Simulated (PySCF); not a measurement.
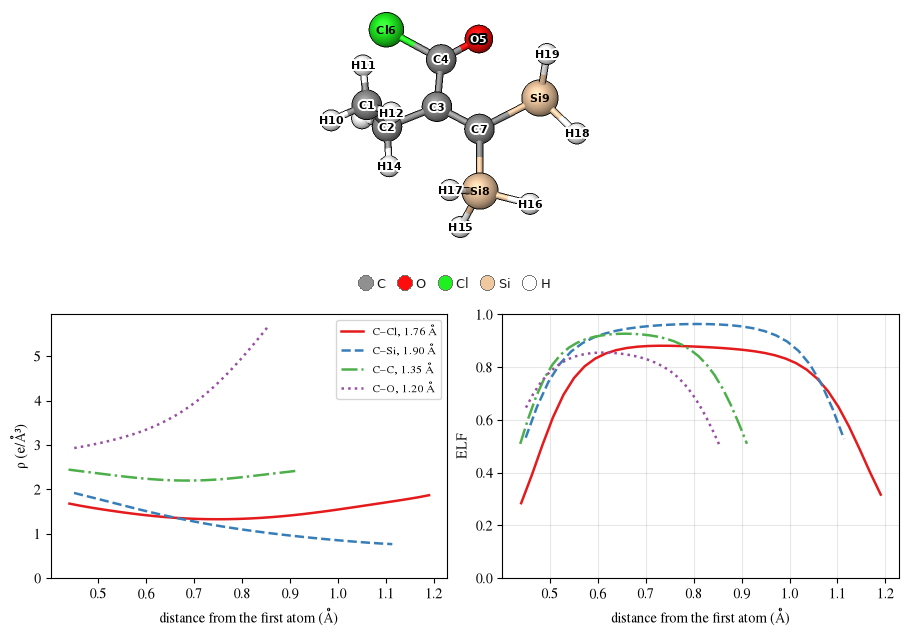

C₅H₁₁ClOSi₂ (SMILES CCC(C(=O)Cl)=C([SiH3])[SiH3]). Electron density and electron localisation function along straight lines between neighbouring atoms. The curves leave out the atomic cores. The structure is drawn too.

Geometry: GFN2-xTB.

All numbers below come from PBE0/pcSseg-1, SCF density, gas phase, non-relativistic (PySCF).

Input

```
{"job": {"kind": "nmr", "xc": "PBE0", "basis": "pcSseg-1"}, "charge": 0, "multiplicity": 1}
C      2.363076    -0.278495    -0.735103
C      1.376052    -0.917635     0.243095
C      0.269279     0.036709     0.592075
C      0.498536     1.043061     1.610653
O     -0.289473     1.883957     1.952355
Cl     2.064178     1.021293     2.421082
C     -0.944072     0.064764     0.000591
Si    -1.399020    -1.189736    -1.345495
Si    -2.228037     1.368807     0.538866
H      3.141465    -0.990116    -0.999273
H      2.831850     0.595189    -0.289505
H      1.850434     0.030360    -1.643348
H      1.908931    -1.215118     1.147630
H      0.949109    -1.812820    -0.210350
H     -1.462850    -2.520004    -0.730281
H     -2.694841    -0.839238    -1.917462
H     -0.390115    -1.182060    -2.409156
H     -3.400577     1.058778    -0.302413
H     -1.798490     2.709077     0.156497
H     -2.650584     1.143905     1.916507
```

Command:

```sh
OMP_NUM_THREADS=1 python probes_run.py task.json out
```

Q: What can be read from the curves?

A: C–Cl (1.76 Å): ρ is about 1.4 e/Å³ halfway; the ELF peaks at about 0.90 between the atoms: a covalent bond.
C–Si (1.90 Å): the density is about 0.91 e/Å³ at the midpoint; the ELF peaks at about 0.95 between the atoms: localised, covalent bonding.
C–C (1.35 Å): ρ at the midpoint is about 2.2 e/Å³; the ELF peaks at about 0.95 between the atoms (localised, covalent bonding).
C–O (1.20 Å): the density is about 3.3 e/Å³ at the midpoint; the ELF peaks at about 0.85 between the atoms: a multiple bond.

Run time: the PBE0/pcSseg-1 NMR shielding run behind this (20 atoms in its input) took 66 s (wall time) on one thread of Arm Neoverse V1, with a peak memory of 1 GiB. The host was shared, so the time is rough.
